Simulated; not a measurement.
# SnGe3O8: the cell at several levels of theory, part 2 of 3

The system is SnGe3O8 in the tetragonal host structure, a generated structure that needn't be the ground state.

Plane waves.

### 3 Relaxation with r2SCAN

The cell of step 2 is the starting point.

Contents of input.yaml:

```yaml
crystal:
  lattice:
    - [3.7680232758, 0.0, 0.0]
    - [0.0, 5.9819130809, 0.0]
    - [0.0, 0.0, 6.5254731184]
  atoms:
    - { symbol: Ge, position: [0.5, 0.2531589155, 0.5746760028] }
    - { symbol: Sn, position: [0.0, 0.0, -0.0621794495] }
    - { symbol: O, position: [0.5, 0.0, 0.419269866] }
    - { symbol: O, position: [0.0, 0.2768960811, 0.0946059786] }
    - { symbol: O, position: [0.0, 0.2596206396, 0.6729682495] }
    - { symbol: O, position: [0.5, 0.0, 0.8111777574] }
    - { symbol: Ge, position: [0.5, 0.7468410845, 0.5746760028] }
    - { symbol: Ge, position: [0.0, 0.5, -0.0871019378] }
    - { symbol: O, position: [0.5, 0.5, 0.4167288704] }
    - { symbol: O, position: [0.0, 0.7231039189, 0.0946059786] }
    - { symbol: O, position: [0.0, 0.7403793604, 0.6729682495] }
    - { symbol: O, position: [0.5, 0.5, 0.8176044318] }
kpoints:
  mp_grid: { grid: [6, 4, 4] }
hamiltonian:
  xc: r2scan
scf:
  occupations: { method: fermi_dirac, width: 0.02 }
relax:
  f_tol: 0.005
  cell: {}
output:
  write_density: true
  write_potential: true
  elf: true
  volumetric_format: npy
```

The log of the run:

```text
Engine: dft, x86_64-unknown-linux-gnu
Pseudopotentials: kind: paw
Pseudopotential: Ge, paw, valence charge 14, recommended cutoff 500 eV (meta_gga), Ge.paw
Pseudopotential: Sn, paw, valence charge 14, recommended cutoff 500 eV (meta_gga), Sn.paw
Pseudopotential: O, paw, valence charge 6, recommended cutoff 500 eV (meta_gga), O.paw
Functional definition: r2SCAN
  parameter k0 = 0.174
  parameter k1 = 0.065
  parameter a1 = 4.9479
  exchange = r2scan_x(k0 = k0, k1 = k1, a1 = a1)
  correlation = r2scan_c
Crystal: 12 atoms, lattice volume = 147.084 Å³
Basis set: ecut = 500 eV, 3699 PW (Γ), exchange–correlation on 120×180×192 points (64 copies of the dense FFT grid, shifted against one another)
Bands: 64, of which v1, the nominal top of the filled ones, is band 52 counted from 1 (51 counted from 0)
Symmetry: 4 space group operations
Space group: Pmm2 (ITA 25), of the structure as read, at distance tolerance 5.3e-5 Å
k-points: 36 of 96 (time reversal used)
Non-local potential: Ge, projectors of the file, l = 0: 2, l = 1: 2, l = 2: 3, l = 3: 1
Non-local potential: Sn, projectors of the file, l = 0: 2, l = 1: 2, l = 2: 2, l = 3: 2
Non-local potential: O, projectors of the file, l = 0: 2, l = 1: 2, l = 2: 1
PAW form: soft (Blöchl's): semilocal exchange-correlation on the pseudo side does not see the compensation charge
PAW frozen core: Ge, regenerated for the run's functional (the file was generated under x = pbe(κ = 0.804, μ = 0.2195149727645171), c = pbe(β = 0.06672455060314922))
PAW frozen core: Sn, regenerated for the run's functional (the file was generated under x = pbe(κ = 0.804, μ = 0.2195149727645171), c = pbe(β = 0.06672455060314922))
PAW frozen core: O, regenerated for the run's functional (the file was generated under x = pbe(κ = 0.804, μ = 0.2195149727645171), c = pbe(β = 0.06672455060314922))
PAW one-centre angular grid: Ge, 590 points (default); XC on 160 Gauss nodes
PAW one-centre angular grid: Sn, 590 points (default); XC on 249 of its mesh's 2787 points in the sphere
PAW one-centre angular grid: O, 302 points (default); XC on 160 Gauss nodes
Initial density: superposition of atomic densities (neutral atoms: chi_scale 0, normalization atom), corrected by the library's trained network
Initial wavefunctions: pseudopotential atomic-orbital guess
Functional: x = r2scan, c = r2scan; τ floored in thin density (d = 2e-4 eV/Å³)
SCF iter   1: F=—  HF=-23493.825832 eV  |F-HF|=—  |Δ(HF+E_count)|=         —  Δρ=1.09e-2  dr2=1.37e-1  dr2_τ=5.24e-1  ethr=1.77e-3  ⟨swp⟩=6.4  Hψ=9156  notcnv=0  defer=22
preconditioner: auto → Resta (q_TF=auto, 2.575 Å⁻¹)  ε∞=3.1  [insulator: Δε(μ)=2.629 eV  Ē_g=21.637 eV  σ=0.020 eV  W_gap=1.00  n_scr=42 (ndim 8)  ℏωp=31.2 eV  f_vac=0.150  D(μ)=0.00/eV (n_scr^D=0)  ε∞_Penn≈3.1]
SCF iter   2: F=—  HF=-23494.029284 eV  |F-HF|=—  |Δ(HF+E_count)|=   2.03e-1  Δρ=6.02e-3  dr2=3.23e-2  dr2_τ=2.53e-3  ethr=1.32e-4  ⟨swp⟩=2.5  Hψ=4754  notcnv=0  defer=267
SCF iter   3: F=—  HF=-23494.029142 eV  |F-HF|=—  |Δ(HF+E_count)|=   1.41e-4  Δρ=2.12e-3  dr2=4.31e-3  dr2_τ=5.37e-4  ethr=3.10e-5  ⟨swp⟩=2.0  Hψ=2984  notcnv=0  defer=267
SCF iter   4: F=—  HF=-23494.028830 eV  |F-HF|=—  |Δ(HF+E_count)|=   3.12e-4  Δρ=7.05e-4  dr2=6.43e-4  dr2_τ=1.30e-4  ethr=4.14e-6  ⟨swp⟩=2.0  Hψ=4074  notcnv=0  defer=267
SCF iter   5: F=—  HF=-23494.028922 eV  |F-HF|=—  |Δ(HF+E_count)|=   9.23e-5  Δρ=2.02e-4  dr2=3.58e-5  dr2_τ=5.27e-6  ethr=6.18e-7  ⟨swp⟩=2.0  Hψ=3129  notcnv=0  defer=267
SCF iter   6: F=—  HF=-23494.028937 eV  |F-HF|=—  |Δ(HF+E_count)|=   1.44e-5  Δρ=8.03e-5  dr2=8.03e-6  dr2_τ=8.36e-7  ethr=3.44e-8  ⟨swp⟩=2.0  Hψ=3784  notcnv=0  defer=267
SCF iter   7: F=—  HF=-23494.028940 eV  |F-HF|=—  |Δ(HF+E_count)|=   3.15e-6  Δρ=2.38e-5  dr2=7.47e-7  dr2_τ=8.48e-8  ethr=7.72e-9  ⟨swp⟩=2.0  Hψ=3477  notcnv=0  defer=267
SCF iter   8: F=—  HF=-23494.028940 eV  |F-HF|=—  |Δ(HF+E_count)|=   1.23e-7  Δρ=1.21e-5  dr2=1.79e-7  dr2_τ=2.41e-8  ethr=9.62e-11  ⟨swp⟩=11.0  Hψ=17673  notcnv=0
SCF iter   9: F=-23494.028940 eV  HF=-23494.028940 eV  |F-HF|=6.91e-9  |Δ(HF+E_count)|=   2.75e-8  Δρ=3.53e-6  dr2=1.97e-8  dr2_τ=1.49e-9  ethr=9.62e-11  ⟨swp⟩=12.1  Hψ=21865  notcnv=0
SCF 1 converged in 9 iterations: F = -23494.028940 eV  dr2 = 1.97e-8
relax step   1: F+E_penalty+E_count = -23494.02893998 eV  Δ(F+E_penalty+E_count) = +0.000e0 eV  max|allowed force component| = 6.759e-1 eV/Å  Δτ_max = 0.0000 Å  P = -7.865 GPa  Ω = 147.084 Å³  (9 SCF iters, dr2 threshold 1.00e-7 eV, accepted)
[... from here on, the SCF cycles and remarks between the steps are left out ...]
relax step   2: F+E_penalty+E_count = -23494.23511821 eV  Δ(F+E_penalty+E_count) = -2.062e-1 eV  max|allowed force component| = 4.888e-1 eV/Å  Δτ_max = 0.0942 Å  P = -2.368 GPa  Ω = 136.939 Å³  energy of the carried Pulay correction = +6.205e-3 eV  (7 SCF iters, dr2 threshold 1.20e-6 eV, accepted)
relax step   3: F+E_penalty+E_count = -23494.28282201 eV  Δ(F+E_penalty+E_count) = -4.770e-2 eV  max|allowed force component| = 3.553e-1 eV/Å  Δτ_max = 0.0842 Å  P = +2.072 GPa  Ω = 129.253 Å³  energy of the carried Pulay correction = +1.121e-2 eV  (7 SCF iters, dr2 threshold 1.20e-6 eV, accepted)
relax step   4: F+E_penalty+E_count = -23494.22233120 eV  Δ(F+E_penalty+E_count) = +6.049e-2 eV  max|allowed force component| = 5.855e-1 eV/Å  Δτ_max = 0.1524 Å  P = -3.361 GPa  Ω = 128.347 Å³  energy of the carried Pulay correction = +1.182e-2 eV  (7 SCF iters, dr2 threshold 1.20e-6 eV, rejected (line search))
relax step   5: F+E_penalty+E_count = -23494.30146119 eV  Δ(F+E_penalty+E_count) = -1.864e-2 eV  max|allowed force component| = 1.818e-1 eV/Å  Δτ_max = 0.0353 Å  P = -1.292 GPa  Ω = 131.239 Å³  energy of the carried Pulay correction = +9.890e-3 eV  (13 SCF iters, accepted)
relax step   6: F+E_penalty+E_count = -23494.30882241 eV  Δ(F+E_penalty+E_count) = -7.361e-3 eV  max|allowed force component| = 9.944e-2 eV/Å  Δτ_max = 0.0373 Å  P = -0.216 GPa  Ω = 129.016 Å³  energy of the carried Pulay correction = +1.137e-2 eV  (7 SCF iters, dr2 threshold 1.20e-6 eV, accepted)
relax step   7: F+E_penalty+E_count = -23494.31221133 eV  Δ(F+E_penalty+E_count) = -3.389e-3 eV  max|allowed force component| = 7.840e-2 eV/Å  Δτ_max = 0.0204 Å  P = +0.135 GPa  Ω = 129.229 Å³  energy of the carried Pulay correction = +1.123e-2 eV  (6 SCF iters, dr2 threshold 1.20e-6 eV, accepted)
relax step   8: F+E_penalty+E_count = -23494.31185092 eV  Δ(F+E_penalty+E_count) = +3.604e-4 eV  max|allowed force component| = 1.306e-1 eV/Å  Δτ_max = 0.0094 Å  P = +0.017 GPa  Ω = 129.509 Å³  energy of the carried Pulay correction = +1.104e-2 eV  (6 SCF iters, dr2 threshold 3.84e-7 eV, rejected (line search))
relax step   9: F+E_penalty+E_count = -23494.31264018 eV  Δ(F+E_penalty+E_count) = -4.288e-4 eV  max|allowed force component| = 1.660e-2 eV/Å  Δτ_max = 0.0045 Å  P = +0.004 GPa  Ω = 129.351 Å³  energy of the carried Pulay correction = +1.114e-2 eV  (9 SCF iters, accepted)
relax step  10: F+E_penalty+E_count = -23494.31260875 eV  Δ(F+E_penalty+E_count) = +3.143e-5 eV  max|allowed force component| = 1.499e-2 eV/Å  Δτ_max = 0.0034 Å  P = +0.026 GPa  Ω = 129.465 Å³  energy of the carried Pulay correction = +1.107e-2 eV  (6 SCF iters, dr2 threshold 1.72e-8 eV, accepted)
relax step  11: F+E_penalty+E_count = -23494.31261837 eV  Δ(F+E_penalty+E_count) = -9.623e-6 eV  max|allowed force component| = 4.772e-3 eV/Å  Δτ_max = 0.0007 Å  P = +0.009 GPa  Ω = 129.472 Å³  energy of the carried Pulay correction = +1.106e-2 eV  (5 SCF iters, dr2 threshold 2.04e-8 eV, accepted)
relax step  12: F+E_penalty+E_count = -23494.30025079 eV  Δ(F+E_penalty+E_count) = +1.237e-2 eV  max|allowed force component| = 3.477e-3 eV/Å  Δτ_max = 0.0000 Å  P = +0.043 GPa  Ω = 129.472 Å³  stress off target by 7.28e-2 GPa  SCF on the basis re-selected at this cell (its energy is not comparable with the rows above)  (7 SCF iters)
relax step  13: F+E_penalty+E_count = -23494.30021600 eV  Δ(F+E_penalty+E_count) = +3.479e-5 eV  max|allowed force component| = 4.500e-3 eV/Å  Δτ_max = 0.0002 Å  P = -0.039 GPa  Ω = 129.521 Å³  energy of the carried Pulay correction = -3.597e-5 eV  (5 SCF iters, dr2 threshold 1.32e-8 eV, accepted)
relax step  14: F+E_penalty+E_count = -23494.30024346 eV  Δ(F+E_penalty+E_count) = -2.746e-5 eV  max|allowed force component| = 1.709e-3 eV/Å  Δτ_max = 0.0003 Å  P = -0.002 GPa  Ω = 129.490 Å³  energy of the carried Pulay correction = -1.323e-5 eV  (5 SCF iters, dr2 threshold 6.45e-9 eV, accepted)
relax step  15: F+E_penalty+E_count = -23494.30025277 eV  Δ(F+E_penalty+E_count) = -9.308e-6 eV  max|allowed force component| = 1.722e-3 eV/Å  Δτ_max = 0.0000 Å  P = -0.002 GPa  Ω = 129.490 Å³  stress off target by 3.40e-3 GPa  SCF on the basis re-selected at this cell (its energy is not comparable with the rows above)  (4 SCF iters)
basis re-selected at this cell: Δ(F+E_penalty+E_count) = -9.308e-6 eV, ΔP = +0.000 GPa vs the last step (what re-selecting the basis moved, of the pressure what is left beyond the Pulay correction that the steps carried, after the strain that the cell walked since its last selection, with what the two solves' SCF thresholds leave and, on support functions, any second-order correction that the steps lacked; it is no measure of the basis error at this ecutwfc). This SCF's stress stands 3.40e-3 GPa from its target on what of the cell is left free (relax.cell.stress_tol is 5.00e-2 GPa) and its largest allowed force component is 1.72e-3 eV/Å (relax.f_tol is 5.00e-3 eV/Å): within both
SCF converged after 4 iterations
Free energy (F): -23494.300253 eV
Harris-Foulkes:  -23494.300253 eV  (|F-HF|=4.00e-11)
Internal energy: -23494.300253 eV  (E = F + TS)
E sigma→0 (E₀):  -23494.300253 eV
Fermi energy:    9.338372 eV
--- Per-component energies (eV) ---
  E_band       = -555.414195
  E_kinetic    = 1940.399803
  E_local      = -10788.324602  (includes V_loc(G=0)·N_el)
  E_nonlocal   = 1631.281993
  E_hartree    = 4713.544959
  E_xc         = -1163.528332
  E_vxc        = -1146.321984  (∫ρ·V_xc dr)
  E_paw        = -11575.677340  (= ΣΔE_a)
  E_vpaw       = -1690.791449  (= ΣTr[D̂ρ^β])
  E_aug_tail   = 0.008108  (compensation charges beyond the density's cutoff)
  E_vtau       = 71.244224  (kinetic-family band-sum trace: ∫τ·v_τ [+ j·A + Jᵃ·Aᵃ] dr)
  E_ewald      = -8249.227336
  E_core_change = -2.777505  (= ΣΔE_core)
  E_smearing   = -0.000000  (= −TS)
  E_closure    = 0.000000  (closes the sum)
  Σ components = -23494.300253   (vs F -23494.300253, Δ=0.00e0)
--- Forces (eV/Å), atoms counted from 1 ---
  atom   1  Ge     0.00000000    -0.00003717     0.00001684
  atom   2  Sn     0.00000000     0.00000000    -0.00004257
  atom   3  O      0.00000000     0.00000000    -0.00032061
  atom   4  O      0.00000000    -0.00014706    -0.00055966
  atom   5  O      0.00000000    -0.00032657    -0.00002066
  atom   6  O      0.00000000     0.00000000    -0.00006135
  atom   7  Ge    -0.00000000     0.00003717     0.00001684
  atom   8  Ge     0.00000000     0.00000000     0.00172120
  atom   9  O      0.00000000     0.00000000     0.00016009
  atom  10  O      0.00000000     0.00014706    -0.00055966
  atom  11  O     -0.00000000     0.00032657    -0.00002066
  atom  12  O      0.00000000     0.00000000    -0.00033647
  max |Σ_I F_I| component: 6.66e-6 eV/Å
--- Stress (GPa, compression-positive) ---
       -0.002311       0.000000       0.000000
        0.000000      -0.000137       0.000000
        0.000000       0.000000      -0.003395
  P = ⅓ Tr σ = -0.0019 GPa (-0.019 kbar)
--- Band table (eV; the first three rows and the last of 36) ---
  k-point 0: bands = ["-16.7419", "-16.7085", "-16.5886", "-16.4778", "-16.4748", "-16.4581", "-16.4501", "-16.3482", "-16.3270", "-16.3077", "-16.2965", "-16.2884", "-16.0322", "-15.9955", "-15.9691", "-13.5809", "-13.0827", "-13.0346", "-12.6238", "-12.5973", "-12.3960", "-10.8874", "-10.7952", "-10.5170", "-9.8268", "-9.4236", "-8.7612", "-8.7227", "0.3084", "0.9456", "1.3374", "1.6459", "2.6899", "3.1432", "3.2145", "3.5625", "3.8312", "4.2640", "4.6693", "5.3264", "5.4235", "5.8098", "5.8282", "6.3746", "6.5536", "6.9248", "7.0899", "7.1891", "7.3780", "7.4740", "7.8854", "7.9194", "10.5470", "12.7633", "12.8004", "13.3747", "15.6356", "16.6491", "17.8349", "18.8493", "18.9818", "19.0179", "19.8775", "20.3187"]
[... 3 lines left out ...]
--- Relaxed structure (13 steps of the walk, 11 accepted, 2 SCFs on fresh bases) ---
  F+E_penalty+E_count = -23494.30025277 eV   max|allowed force component| = 1.722e-3 eV/Å   (the final SCF, on the basis selected at the relaxed cell)
  cell:  # Å, volume = 129.4899 Å³
    - [3.640602228744418, 0.0, 0.0]
    - [0.0, 6.005795779240218, 0.0]
    - [0.0, 0.0, 5.922321951777426]
  atoms:
    - { symbol: Ge, position: [0.5000000000000001, 0.2526041306986262, 0.555209283285516] }
    - { symbol: Sn, position: [0.0, 1.1799917180882613e-20, -0.03721518431492946] }
    - { symbol: O, position: [0.5000000000000001, 1.1799917180882613e-20, 0.38788792493631835] }
    - { symbol: O, position: [0.0, 0.27767720454476524, 0.12290842515646697] }
    - { symbol: O, position: [0.0, 0.25910962144608873, 0.6641450466340927] }
    - { symbol: O, position: [0.5000000000000001, 1.1799917180882613e-20, 0.8146705973335876] }
    - { symbol: Ge, position: [0.5000000000000001, 0.7473958693013738, 0.555209283285516] }
    - { symbol: Ge, position: [0.0, 0.5, -0.07075867656567368] }
    - { symbol: O, position: [0.5000000000000001, 0.5, 0.3930921351336444] }
    - { symbol: O, position: [0.0, 0.7223227954552347, 0.12290842515646697] }
    - { symbol: O, position: [0.0, 0.7408903785539113, 0.6641450466340927] }
    - { symbol: O, position: [0.5000000000000001, 0.5, 0.8277976934249015] }
```

Run time: 91 s. Hardware: 1 × NVIDIA H100 80GB HBM3 with 2 threads of AMD EPYC 7R13 (Zen 3), shared host; peak host memory 1.4 GiB.

The path of the relaxation:

| step | energy change (meV/atom) | largest force (eV/Å) | pressure (GPa) | volume (Å³/atom) |
| --- | --- | --- | --- | --- |
| 1 | 0.0 | 0.6759 | -7.86 | 12.257 |
| 2 | -17.2 | 0.4888 | -2.37 | 11.412 |
| 3 | -21.2 | 0.3553 | 2.07 | 10.771 |
| 4* | -16.1 | 0.5855 | -3.36 | 10.696 |
| 5 | -22.7 | 0.1818 | -1.29 | 10.937 |
| 6 | -23.3 | 0.0994 | -0.22 | 10.751 |
| 7 | -23.6 | 0.0784 | 0.13 | 10.769 |
| 8* | -23.6 | 0.1306 | 0.02 | 10.792 |
| 9 | -23.6 | 0.0166 | 0.00 | 10.779 |
| 10 | -23.6 | 0.0150 | 0.03 | 10.789 |
| 11 | -23.6 | 0.0048 | 0.01 | 10.789 |
| 12 | -22.6 | 0.0035 | 0.04 | 10.789 |
| 13 | -22.6 | 0.0045 | -0.04 | 10.793 |
| 14 | -22.6 | 0.0017 | 0.00 | 10.791 |
| 15 | -22.6 | 0.0017 | 0.00 | 10.791 |

A star marks a trial step that the optimiser took back.

Step 12 solves the same cell on a plane-wave basis chosen anew, so the energy can jump there without a move.

The table lists every geometry solved, with passes on a fresh basis, whose energies don't compare exactly with the rows above.

Edges and angles are those of the input's own cell, so that the axes keep their names.

|  | before | after | change |
| --- | --- | --- | --- |
| a (Å) | 3.768 | 3.641 | -3.38 % |
| b (Å) | 5.982 | 6.006 | +0.40 % |
| c (Å) | 6.525 | 5.922 | -9.24 % |
| α (°) | 90.000 | 90.000 | +0.00 % |
| β (°) | 90.000 | 90.000 | +0.00 % |
| γ (°) | 90.000 | 90.000 | +0.00 % |
| volume (Å³/atom) | 12.257 | 10.791 | -11.96 % |
| shortest distance (Å) | 1.785 | 1.760 | -1.40 % |
| space group | Pmm2 | Pmm2 | same |

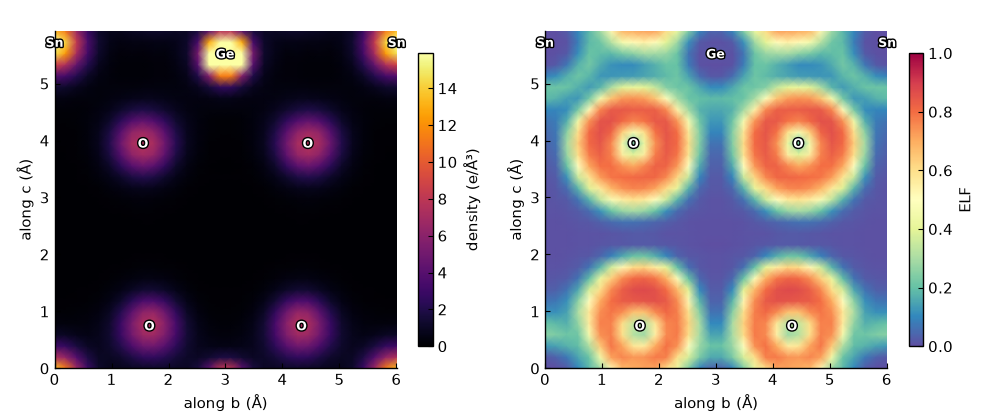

Density (left) and ELF (right) in a lattice plane of the grid's cell (edges 6.01 and 5.92 Å, at 0.000 of the third edge), which holds Sn and O and Ge. Only atoms in the plane are labelled; the density scale stops at 15.91 e/Å³. Both are smooth fields of the valence electrons: close to the nuclei they are not physical.

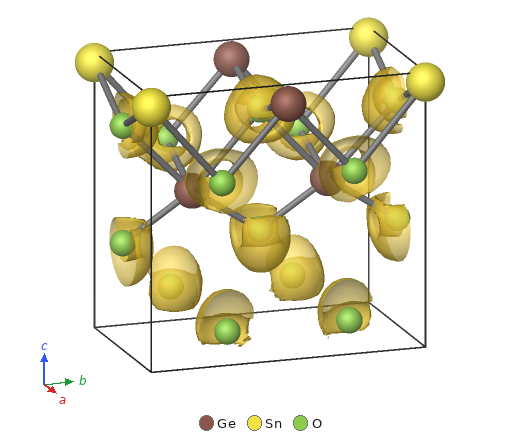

Surface of ELF = 0.80, drawn in one cell.

Outside the cores ELF peaks at 0.88 beside O, off the lines to its neighbours, 0.6 Å from O; 0.86 in the shell around O, 0.6 Å from O; 0.83 on the O–Ge line, 0.7 Å from O.

(Continued in part 3 of 3.)
